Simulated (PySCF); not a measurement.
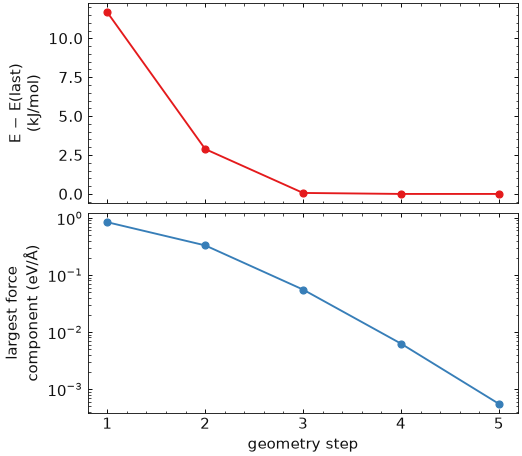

History of a geometry optimisation. The start has point group C2v, which is kept. A held symmetry can leave a saddle point.

IrCl3 molecule; RKS-based PBE0, Ir def2-SVP with ECP60, Cl def2-SVP; non-relativistic Hamiltonian with scalar-relativistic core potentials; density fitting (PySCF 2.14.0).

### How did the optimisation end?

The optimisation met its thresholds at geometry 5, counting the start as the first. The energy fell by about 12 kJ/mol from the first step to the last. The largest force component goes from about 0.84 eV/Å at the start to 6 × 10⁻⁴ eV/Å at the end.

The PySCF run behind this (4 atoms in its input) took 5.3 s (wall time) on 4 threads (processor not recorded).
